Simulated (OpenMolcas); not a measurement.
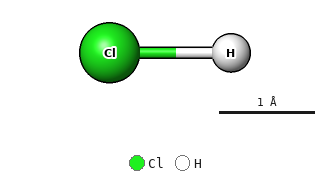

*The structure as given in the input (ball-and-stick view, seen on its broad side).*

## Excited-state calculation, with input and output: HCl (part 1 of 4)

System: HCl, SMILES Cl.
Method: CASPT2/ANO-RCC-VDZP, DKH2 (OpenMolcas 26.06).

The geometry comes from this level: PBE0-D4/def2-TZVP.

**Input file**
```
* ClH CASPT2

&GATEWAY
  Coord
  2
  angstrom
  Cl       0.546000      -0.178500       0.280800
  H       -0.546000       0.178500      -0.280800
  Basis=ANO-RCC-VDZP
  Group=NoSym

&SEWARD

&RASSCF
  FileOrb=$CurrDir/step2.RasOrb
  Spin=1
  Nactel=2 0 0
  Inactive=8
  Ras2=2
  CIRoot=3 3 1
  OrbListing=Nothing
  OrbAppear=Compact

&CASPT2
  Multistate=all
  IPEA=0.25
  Shift=0.2

&RASSI
  NrOfJobIphs=1 all
  IphNames
  JOBMIX
  EJob
```

Hardware: 1 thread of Intel Xeon @ 2.50GHz (Skylake/Cascade Lake), 160 GiB of memory available, shared host.

Run as:
```bash
export MOLCAS_MEM=1860
pymolcas step5.input > step5.log
```

**What the program printed**
```
--- Start Module: gateway ---

                                              &GATEWAY

                       available to each process: 1.9 GB of memory, 1 thread

++    Symmetry information:
      ---------------------

                    Character Table for C1

                             E
                    a        1  x, y, xy, Rz, z, xz, Ry, yz, Rx, I
--

++    Basis set information:
      ----------------------

      Basis set label: CL.ANO-RCC...4S3P1D.

      Electronic valence basis set:
      ------------------
      Associated Effective Charge  17.000000 au
      Associated Actual Charge     17.000000 au
      Nuclear Model: Point charge

      Shell  nPrim  nBasis  Cartesian Spherical Contaminant
         s      17       4        X
         p      12       3        X
         d       5       1                 X

      Basis set label: H.ANO-RCC...2S1P.

      Electronic valence basis set:
      ------------------
      Associated Effective Charge   1.000000 au
      Associated Actual Charge      1.000000 au
      Nuclear Model: Point charge

      Shell  nPrim  nBasis  Cartesian Spherical Contaminant
         s       8       2        X
         p       4       1        X
--

++    Molecular structure info:
      -------------------------

                    ************************************************
                    **** Cartesian Coordinates / bohr, angstrom ****
                    ************************************************

     Center  Label                x              y              z                     x              y              z
        1      CL1              1.031790      -0.337316       0.530635              0.546000      -0.178500       0.280800
        2      H2              -1.031790       0.337316      -0.530635             -0.546000       0.178500      -0.280800
--

            Nuclear Potential Energy              7.03477695 au

--- Stop Module: gateway /rc=_RC_ALL_IS_WELL_ ---

--- Start Module: seward ---

                                              &SEWARD

                       available to each process: 1.9 GB of memory, 1 thread

               SEWARD will generate:
                  Multipole Moment integrals up to order  2
                  Kinetic Energy integrals
                  Nuclear Attraction integrals (point charge)
                  One-Electron Hamiltonian integrals
                  Velocity integrals
                  Relativistic Douglas-Kroll-Hess integrals:
                    - Parametrization         : EXP
                    - DKH order of Hamiltonian: 2
                    - DKH order of Properties : 0
                         - multipole moment operators
                         - electric potential operators
                         - contact operators
                  Orbital angular momentum around (  0.9740  -0.3184   0.5009 )
                  Velocity quadrupole around (  0.9740  -0.3184   0.5009 )
                  Atomic mean-field integrals
                  Two-Electron Repulsion integrals

                   Integrals are discarded if absolute value <: 1.00E-14
                   Integral cutoff threshold is set to       <: 1.00E-16

            Nuclear Potential Energy              7.03477695 au

      Basis set specifications :
      Symmetry species         a
      Basis functions           23

--- Stop Module: seward /rc=_RC_ALL_IS_WELL_ ---
--- Module seward spent 1 second ---

--- Start Module: rasscf ---

                                              &RASSCF

                       available to each process: 1.9 GB of memory, 1 thread

      Header of the ONEINT file:
      --------------------------

      OrdInt status: non-squared

      Cartesian coordinates in angstrom:
      -----------------------------------------------------
      No.  Label        X            Y            Z
      -----------------------------------------------------
       1   CL1        0.54600000  -0.17850000   0.28080000
       2   H2        -0.54600000   0.17850000  -0.28080000
      -----------------------------------------------------
      Nuclear repulsion energy =    7.03477695

++    Wave function specifications:
      -----------------------------

      Number of closed shell electrons          16
      Number of electrons in active shells       2
      Max number of holes in RAS1 space          0
      Max nr of electrons in RAS3 space          0
      Number of inactive orbitals                8
      Number of active orbitals                  2
      Number of secondary orbitals              13
      Spin quantum number                      0.0
      State symmetry                             1
--

++    Orbital specifications:
      -----------------------

      Symmetry species                           1
                                                 a
      Frozen orbitals                            0
      Inactive orbitals                          8
      Active orbitals                            2
      RAS1 orbitals                              0
      RAS2 orbitals                              2
      RAS3 orbitals                              0
      Secondary orbitals                        13
      Deleted orbitals                           0
      Number of basis functions                 23
--

++    CI expansion specifications:
      ----------------------------

      Number of CSFs                             3
      Number of spin combinations                3
      Number of determinants                     4
      Number of root(s) required                 3
      Root chosen for geometry opt.              3
      CI roots used                              1     2     3
      weights                                0.333 0.333 0.333
      highest root included in the CI            3
      max. size of the explicit Hamiltonian      3
--

++    Optimization specifications:
      ----------------------------

      RASSCF algorithm: Conventional
      Maximum number of macro iterations       200
      Maximum number of SX iterations          100
      Threshold for RASSCF energy            1.000E-08
      Threshold for max MO rotation          1.000E-01
      Threshold for max BLB element          1.000E-04
      Level shift parameter                  5.000E-01
      Make Quasi-Newton update
--

      The MO-coefficients are taken from the file:
      step2.RasOrb
      Title: RASSCF average (pseudo-natural) orbitals

      Total molecular charge    0.00

      ************************************************************************************************************************
      *                                            Wave function control section                                             *
      ************************************************************************************************************************

                                         RASSCF iterations: Energy and convergence statistics
                                         ----------------------------------------------------

          iter iter root      energy       change     param      element    value   shift minimum  type update hh:mm:ss
 Nr of preliminary CI iterations:   1
        1   1    3    0  -461.02031477    0.00E+00   1.42E-06   10  23 1  2.54E-06   0.26   0.00    SX    NO    0:00:00
        2   1    2    0  -461.02031477   -2.18E-11   7.20E-07    6   9 1  9.16E-07   0.26   0.00    SX    NO    0:00:00
        3   1    2    0  -461.02031477   -2.79E-12   4.15E-07    6   9 1  5.29E-07   0.26   0.00    SX    NO    0:00:00
        4   1    2    0  -461.02031477   -7.96E-13   2.43E-07    6   9 1  3.10E-07   0.26   0.00    SX    NO    0:00:00
      Convergence after  4 iterations
        5   1    2    0  -461.02031477   -1.99E-12   2.43E-07    6   9 1  1.80E-07   0.26   0.00    SX    NO    0:00:00

      ************************************************************************************************************************
                                                      Wave function printout:
                       occupation of active orbitals, and spin coupling of open shells (u,d: Spin up or down)
      ************************************************************************************************************************

      Note: transformation to natural orbitals
      has been made, which may change the order of the CSFs.

      printout of CI-coefficients larger than  0.05 for root  1
      energy=    -461.507126
      conf/sym  11     Coeff  Weight
             1  20   0.98959 0.97929
             2  ud  -0.13750 0.01891

      printout of CI-coefficients larger than  0.05 for root  2
      energy=    -461.028399
      conf/sym  11     Coeff  Weight
             1  20   0.13490 0.01820
             2  ud   0.98910 0.97832
             3  02  -0.05906 0.00349

      printout of CI-coefficients larger than  0.05 for root  3
      energy=    -460.525420
      conf/sym  11     Coeff  Weight
             1  20   0.05015 0.00252
             2  ud   0.05271 0.00278
             3  02   0.99735 0.99471

      Natural orbitals and occupation numbers for root  1
      sym 1:   1.994680   0.005320

      Natural orbitals and occupation numbers for root  2
      sym 1:   1.107094   0.892906

      Natural orbitals and occupation numbers for root  3
      sym 1:   0.004741   1.995259

      ************************************************************************************************************************
      *                                                    Final results                                                     *
      ************************************************************************************************************************

++    Final optimization conditions:
      ------------------------------

      Average CI energy                            -461.02031477
      RASSCF energy for state  3                   -460.52541975
      Super-CI energy                                -0.00000000
      RASSCF energy change                           -0.00000000
      Max change in MO coefficients              -3.892E-07
      Max non-diagonal density matrix element     2.429E-07
      Maximum BLB matrix element                  1.801E-07
      (orbital pair   6,   9 in symmetry   1)
      Norm of electronic gradient            1.795E-01
--

      Final state energy(ies):
      ------------------------

::    RASSCF root number  1 Total energy:   -461.50712562
::    RASSCF root number  2 Total energy:   -461.02839895
::    RASSCF root number  3 Total energy:   -460.52541975
      Von Neumann Entropy (Root   1) =  0.02659

      Mulliken population analysis for root number:  1
      -----------------------------------------------

++    Molecular charges:
      ------------------

      Mulliken charges per centre
      ---------------------------

                CL1     H2
      Total   16.9979  1.0021

      N-E      0.0021 -0.0021

      Total electronic charge=   18.000000

      Total            charge=   -0.000000
--

      Expectation values of various properties for root number:  1
      -----------------------------------------------------------

++    Molecular properties:
      ---------------------

      Charge (e):
                      =   -0.0000
      Dipole Moment (debye):
      Origin of the operator (angstrom)=    0.5154   -0.1685    0.2651
                   X= -8.6904E-01               Y=  2.8411E-01               Z= -4.4693E-01           Total=  1.0177E+00
      Quadrupole Moment (debye*angstrom):
      Origin of the operator (angstrom)=    0.5154   -0.1685    0.2651
                  XX= -1.0814E+01              XY= -8.5900E-01              XZ=  1.3513E+00              YY= -1.3161E+01
                  YZ= -4.4177E-01              ZZ= -1.2746E+01
      In traceless form (debye*angstrom)
                  XX=  2.1396E+00              XY= -1.2885E+00              XZ=  2.0269E+00              YY= -1.3804E+00
                  YZ= -6.6265E-01              ZZ= -7.5922E-01
--

      LoProp population analysis for root number:  1
      -----------------------------------------------

++    LoProp analysis:
      ----------------

++    Static properties:
      ------------------

      LoProp Charges per center

                   CL1      H2
      Nuclear     17.0000   1.0000
      Electronic -17.1735  -0.8265

      Total       -0.1735   0.1735
--

      Natural Bond Order analysis for root number:  1

++    Natural Bond Order analysis
      ---------------------------
      Based on LoProp computed density
      -------------------------------------------------------------------------------------
      Atom A       Atom B       Bond Order
      -------------------------------------------------------------------------------------
      NBO located      0.997 non-bonded electrons on atom CL1
      NBO located      0.999 non-bonded electrons on atom CL1
      NBO located      1.000 non-bonded electrons on atom CL1
      NBO located      1.000 non-bonded electrons on atom CL1
      NBO located      1.000 non-bonded electrons on atom CL1
      The remaining    4.379 electrons are to be considered as diffuse
--

--

      Von Neumann Entropy (Root   2) =  0.99171

      Mulliken population analysis for root number:  2
      -----------------------------------------------

++    Molecular charges:
      ------------------

      Mulliken charges per centre
      ---------------------------

                CL1     H2
      Total   16.5637  1.4363

      N-E      0.4363 -0.4363

      Total electronic charge=   18.000000

      Total            charge=   -0.000000
--

      Expectation values of various properties for root number:  2
      -----------------------------------------------------------

++    Molecular properties:
      ---------------------

      Charge (e):
                      =   -0.0000
      Dipole Moment (debye):
      Origin of the operator (angstrom)=    0.5154   -0.1685    0.2651
                   X=  7.1392E-01               Y= -2.3340E-01               Z=  3.6716E-01           Total=  8.3604E-01
      Quadrupole Moment (debye*angstrom):
      Origin of the operator (angstrom)=    0.5154   -0.1685    0.2651
                  XX= -1.8741E+01              XY=  4.8046E-01              XZ= -7.5581E-01              YY= -1.7428E+01
                  YZ=  2.4709E-01              ZZ= -1.7660E+01
      In traceless form (debye*angstrom)
                  XX= -1.1967E+00              XY=  7.2068E-01              XZ= -1.1337E+00              YY=  7.7209E-01
                  YZ=  3.7064E-01              ZZ=  4.2465E-01
--

      LoProp population analysis for root number:  2
      -----------------------------------------------

++    LoProp analysis:
      ----------------

++    Static properties:
      ------------------

      LoProp Charges per center

                   CL1      H2
      Nuclear     17.0000   1.0000
      Electronic -16.7931  -1.2069

      Total        0.2069  -0.2069
--
```

Time and hardware: the OpenMolcas run behind this (2 atoms in its input) took 4.2 s (wall time) on one thread of Intel Xeon Platinum 8259CL (Skylake/Cascade Lake). The machine was shared with other jobs, which can slow a run.
